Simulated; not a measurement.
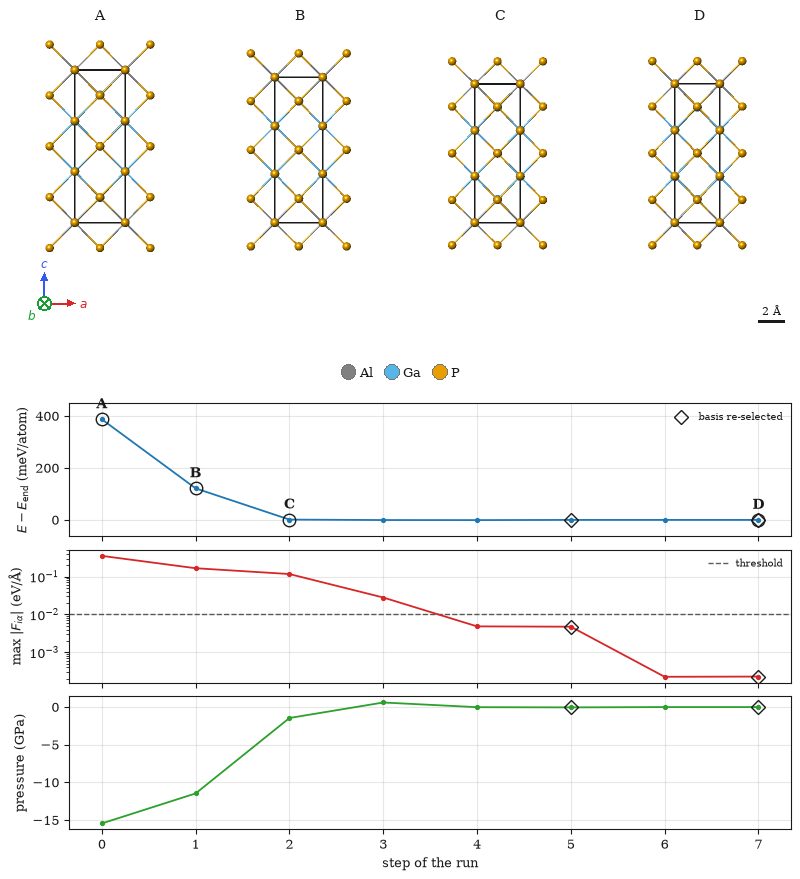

Frames of a relaxation of crystalline AlGa2P3 (built on the NaPr2Se3-71 type type), marked on the history of the run. Style: ball-and-stick. Shown: the conventional cell (2 times the calculation's cell), along the b axis. Lengths and directions refer to the drawn axes.

The calculation used DFT, PBEsol, plane waves, PAW.

Input
```yaml
crystal:
  lattice:
    - [-1.98193118, 2.80651211, 6.00531622]
    - [1.98193118, -2.80651211, 6.00531622]
    - [1.98193118, 2.80651211, -6.00531622]
  atoms:
    - { symbol: Al, position: [0.0, 0.0, 0.0] }
    - { symbol: Ga, position: [0.66414426, 0.66414426, 0.0] }
    - { symbol: Ga, position: [0.33585574, 0.33585574, 0.0] }
    - { symbol: P, position: [0.5, 0.0, 0.5] }
    - { symbol: P, position: [0.16675615, 0.66675615, 0.5] }
    - { symbol: P, position: [0.83324385, 0.33324385, 0.5] }
kpoints:
  mp_grid: { grid: [6, 6, 6] }
hamiltonian:
  xc: pbesol
scf:
  occupations: { method: fermi_dirac, width: 0.03 }
relax:
  f_tol: 0.01
  cell: {}
  max_steps: 120
output:
  write_density: true
  write_potential: true
  elf: true
  volumetric_format: npy
```

Run as
```bash
dft run input.yaml --threads 2 --pin off --max-ram 2211MiB --backend cpu --events-out ev --progress --plain --runs-dir out
```

Describe the path.

Answer. The largest moves relative to the cell, 0.042 Å, are those of Ga2 and Ga3. Ga3 goes along −c. Largest moves by element: Ga 0.042 Å, P 0.035 Å. Al stays in place. The drawn cell changes as follows: a 3.964 → 3.539 Å (−10.7 %), b 5.613 → 5.073 Å (−9.6 %), c 12.011 → 10.925 Å (−9.0 %); the volume changes by −26.6 %. Some distances before and after: Al1–P5 2.818 → 2.515 Å, Ga2–P6 2.838 → 2.553 Å, Al1–P4 2.807 → 2.537 Å, Ga2–P5 2.807 → 2.537 Å. Among the angles between lasting bonds that change: Ga2–P4–Ga2 90.3° → 87.9°, Ga2–P4–Ga3 89.7° → 92.1°, P4–Ga3–P4 90.3° → 87.9°. The space group stays Immm (No. 71). Over 5 accepted moves (7 points after the start) the energy falls by 387 meV per atom. Largest force component: 0.35 eV/Å at the start, 0.00023 eV/Å at the end. The pressure goes from −15.43 to 0.00 GPa. The SCF was repeated twice at an unchanged geometry on a basis and grid sized afresh for the cell, which shifted the energy by 0.7 meV per atom at most. Energy changes below include the shifts from bases selected anew. From step 0 to 1: P atoms move most (0.03 Å), volume −13.6 %, energy −266 meV per atom. From step 1 to 2: Ga atoms move most (0.02 Å), volume −13.7 %, energy −120 meV per atom. From step 2 to 7: Ga atoms move most (0.02 Å), volume −1.5 %, energy −1.2 meV per atom.

The PBEsol relaxation behind this (6 atoms in its input) took 33 s of wall time on 2 threads of Arm Neoverse V2, with a peak memory of 0.53 GiB. The host was shared with other jobs. The program was a development build.
